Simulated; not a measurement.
**BH3OSSi: rigid scan of one bond length, by script**

Aim: a rigid scan of one bond length, for BH3OSSi, run from a script. SMILES: S[SiH]1BO1.

Program: an electronic-structure code, driven from Python. Level of theory: r2SCAN0/6-31G*. These are calculated values, not measurements.

### 1 The structure

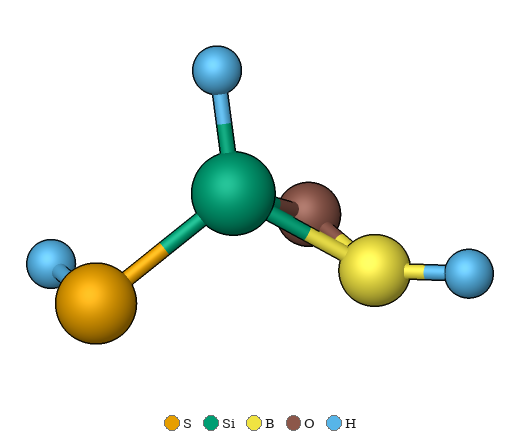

The structure that the script starts from, seen from a chosen angle (sulfur amber, silicon teal, boron yellow, oxygen brown, hydrogen blue).

No structure file is read: the coordinates are typed or built in the script.

### 2 The code

Input file bh3ossi.py:

```python
import dft as az
import matplotlib.pyplot as plt
import numpy as np

BASIS_SET = '6-31G*'
XC = 'r2scan0'

geometry_ang = [
    ('S', (-1.9914, -0.0142, 0.6828)),
    ('Si', (0.026, 0.4813, 0.3269)),
    ('B', (1.1523, -1.102, -0.0383)),
    ('O', (0.6157, -0.2816, -1.067)),
    ('H', (-2.4037, 0.4868, -0.6241)),
    ('H', (0.4555, 1.9045, 0.2364)),
    ('H', (2.2068, -1.5428, 0.4376)),
]
system = az.Crystal.molecule()
for symbol, xyz in geometry_ang:
    system = system.atom(symbol, xyz)

symbols = [site.symbol for site in system.cartesian_sites]
start = np.array([site.position_ang for site in system.cartesian_sites])
axis = (start[4] - start[0]) / np.linalg.norm(start[4] - start[0])
moving = [4]
lengths, energies = [1.284, 1.342, 1.401, 1.459, 1.517, 1.576, 1.634, 1.722], []
for length in lengths:
    xyz = start.copy()
    xyz[moving] += (length - np.linalg.norm(start[4] - start[0])) * axis
    point = az.Crystal.molecule()
    for symbol, place in zip(symbols, xyz):
        point = point.atom(symbol, place.tolist())
    setup = (
        point.calculation()
        .basis(gaussian=BASIS_SET)
        .functional(XC)
    )
    summary = setup.run().report
    energies.append(summary['free_energy_ev'])
    print(f'r = {length:6.3f} A  E = {energies[-1]:.5f} eV  <S^2> = {abs(summary["mean_field"]["state"]["spin_squared"]):.3f}')

fit = np.polynomial.Polynomial.fit(lengths, np.array(energies) - min(energies), 4).convert()
roots = [r.real for r in fit.deriv().roots() if abs(r.imag) < 1e-9 and fit.deriv(2)(r.real) > 0]
r_e = min(roots, key=lambda r: abs(r - lengths[int(np.argmin(energies))]))
print(f'minimum of the fit at {r_e:.4f} A, force constant {fit.deriv(2)(r_e):.2f} eV/A^2')
plt.figure(figsize=(4.5, 3))
plt.plot(lengths, np.array(energies) - min(energies), 'o-')
plt.xlabel('bond length (A)')
plt.ylabel('E - E(min) (eV)')
plt.tight_layout()
plt.savefig('scan.png', dpi=100)
```

### 3 What the engine is handed

The package turns the script's settings into the engine's input (first run):

```yaml
crystal:
  periodic: [false, false, false]
  atoms:
    - { symbol: S, position_ang: [-1.9914, -0.0142, 0.6828] }
    - { symbol: Si, position_ang: [0.026, 0.4813, 0.3269] }
    - { symbol: B, position_ang: [1.1523, -1.102, -0.0383] }
    - { symbol: O, position_ang: [0.6157, -0.2816, -1.067] }
    - { symbol: H, position_ang: [-2.354221135287372, 0.4266765189885358, -0.4672629194932484] }
    - { symbol: H, position_ang: [0.4555, 1.9045, 0.2364] }
    - { symbol: H, position_ang: [2.2068, -1.5428, 0.4376] }
basis:
  gaussian:
    orbitals: "6-31G*"
hamiltonian:
  xc: r2scan0
```

### 4 Launch

Started as:

```
python bh3ossi.py
```

Log:

```text
r =  1.284 A  E = -21480.50933 eV  <S^2> = 0.000
r =  1.342 A  E = -21480.56742 eV  <S^2> = 0.000
r =  1.401 A  E = -21480.53221 eV  <S^2> = 0.000
r =  1.459 A  E = -21480.43062 eV  <S^2> = 0.000
r =  1.517 A  E = -21480.28212 eV  <S^2> = 0.000
r =  1.576 A  E = -21480.09815 eV  <S^2> = 0.000
r =  1.634 A  E = -21479.89624 eV  <S^2> = 0.000
r =  1.722 A  E = -21479.56818 eV  <S^2> = 0.000
minimum of the fit at 1.3471 A, force constant 26.27 eV/A^2
```

It took 34 s on 1 thread of Arm Neoverse V2, shared host; peak memory 0.25 GiB.

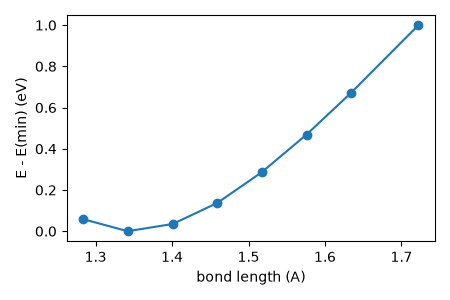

The script's own figure, scan.png.

### 5 Inputs of later runs

The engine's inputs for some of the other runs:

Run 2, against run 1:

```diff
@@ -8 +8 @@
-    - { symbol: H, position_ang: [-2.354221135287372, 0.4266765189885358, -0.4672629194932484] }
+    - { symbol: H, position_ang: [-2.370610251990384, 0.44659150193350083, -0.5192128021494855] }
```

Run 3, against run 1:

```diff
@@ -8 +8 @@
-    - { symbol: H, position_ang: [-2.354221135287372, 0.4266765189885358, -0.4672629194932484] }
+    - { symbol: H, position_ang: [-2.3872819396710345, 0.46684984665337903, -0.5720583724377266] }
```

Run 7, against run 1:

```diff
@@ -8 +8 @@
-    - { symbol: H, position_ang: [-2.354221135287372, 0.4266765189885358, -0.4672629194932484] }
+    - { symbol: H, position_ang: [-2.453120977460721, 0.5468531402081522, -0.780753590694679] }
```

### 6 Run by run

From the records of these 8 runs:

```csv
run,distance (Å),energy from run 2 (eV),SCF cycles,CPU time (s)
1,1.28,0.0581,18,3.9
2,1.34,0.0000,18,3.8
3,1.40,0.0352,18,3.9
4,1.46,0.1368,18,4
5,1.52,0.2853,18,3.9
6,1.58,0.4693,18,4.4
7,1.63,0.6712,18,4.5
8,1.72,0.9992,19,3.9
```

### 7 Results

| quantity | value |
| --- | --- |
| bond length at the fit's minimum | 1.3471 Å |
| runs compared | 8 |
| range of energy | 0.999 eV |
| lowest point, distance (Å) | 1.34 |

What this shows: The curve has its lowest point inside the range, at 1.34. The ends stand 0.0581 and 0.999 eV above it. The distance scanned is the script's pair 0, 4. Reading the output:
- The rest of the molecule is held rigid at a force-field or estimated start geometry, and the basis set is modest; single-reference methods fail as a bond breaks.
- The orbitals are restricted, so S² is zero by construction.
